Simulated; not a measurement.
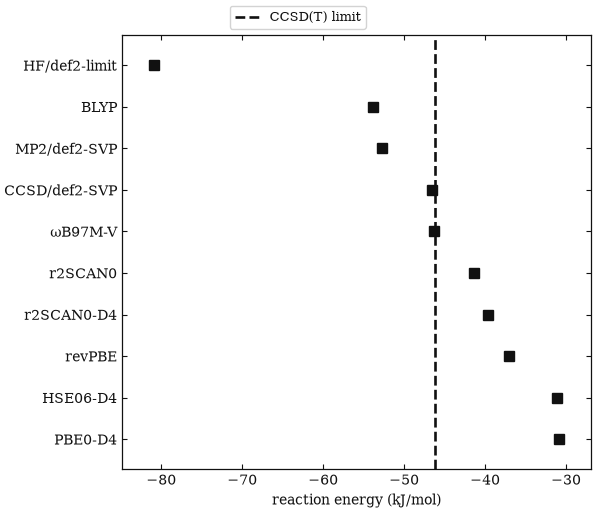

Electronic reaction energy of Al₂SiH₆S ([AlH2][S][AlH][SiH3]) + H₂Se ([SeH2]) → SiH₄Se ([SiH3][SeH]) + Al₂H₄S ([AlH2][S][AlH2]) (SMILES in brackets) at several levels (functionals in def2-TZVPP unless a basis is named), isolated molecules at PBE0-D4 triple-zeta geometries, minima by their frequencies, no zero-point or thermal terms. The line is frozen-core CCSD(T) at the basis limit (MP2 extrapolated from triple and quadruple zeta, plus CCSD(T) less MP2 in a smaller set). No dispersion term is added to BLYP, r2SCAN0 and revPBE. The distance of MP2/def2-SVP and CCSD/def2-SVP to the limit includes basis error.

**Which level comes closest to the line (CCSD(T) limit), and which misses most?**

Closest ωB97M-V (−46.4 kJ/mol), against −46.2 kJ/mol; farthest HF/def2-limit (−80.9 kJ/mol).

**Give the values.**

```
        level  kJ/mol  less CCSD(T) limit
HF/def2-limit   −80.9               −34.6
         BLYP   −53.9                −7.6
 MP2/def2-SVP   −52.7                −6.5
CCSD/def2-SVP   −46.5                −0.3
      ωB97M-V   −46.4                −0.1
      r2SCAN0   −41.4                 4.9
   r2SCAN0-D4   −39.6                 6.6
       revPBE   −37.0                 9.2
     HSE06-D4   −31.1                15.2
      PBE0-D4   −30.9                15.3
CCSD(T) limit   −46.2                 0.0
```

Note: no scalar relativity up to krypton; outer-core shells are correlated without core-valence functions, which makes the correlated values less sure; one conformer of each flexible molecule.
